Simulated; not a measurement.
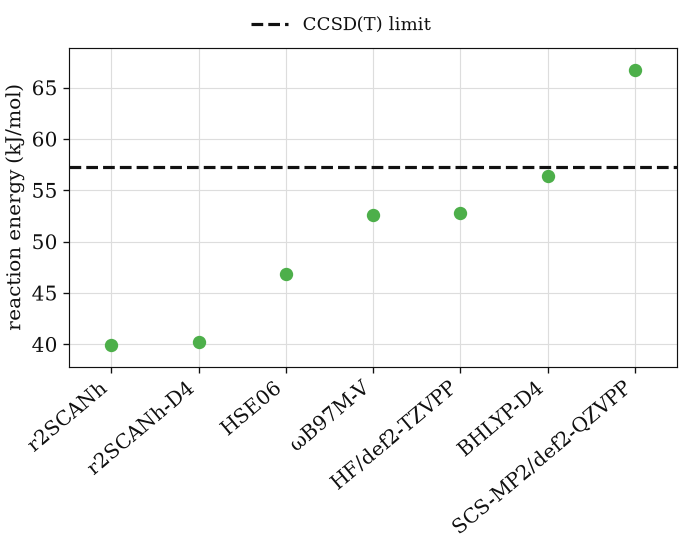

Electronic reaction energy of SiNH₄OCl (N[SiH](O)Cl) + Cl ([Cl]) [doublet] → SiNH₃OCl ([NH][SiH](O)Cl) [doublet] + HCl (Cl) (SMILES in brackets) at several levels (functionals in def2-TZVPP unless a basis is named), isolated molecules at PBE0-D4 triple-zeta geometries, minima by their frequencies, no zero-point or thermal terms. The line is frozen-core CCSD(T) at the basis limit (MP2 extrapolated from triple and quadruple zeta, plus CCSD(T) less MP2 in a smaller set). No dispersion term is added to r2SCANh and HSE06. The distance of SCS-MP2/def2-QZVPP to the limit includes basis error.

### What range do the values span, the line included?

From 39.9 kJ/mol (r2SCANh) to 66.8 kJ/mol (SCS-MP2/def2-QZVPP).

### Give the values.

| level | kJ/mol | less CCSD(T) limit |
| --- | --- | --- |
| r2SCANh | 39.9 | −17.4 |
| r2SCANh-D4 | 40.3 | −17.0 |
| HSE06 | 46.9 | −10.4 |
| ωB97M-V | 52.6 | −4.7 |
| HF/def2-TZVPP | 52.8 | −4.5 |
| BHLYP-D4 | 56.4 | −0.9 |
| SCS-MP2/def2-QZVPP | 66.8 | 9.4 |
| CCSD(T) limit | 57.3 | 0.0 |
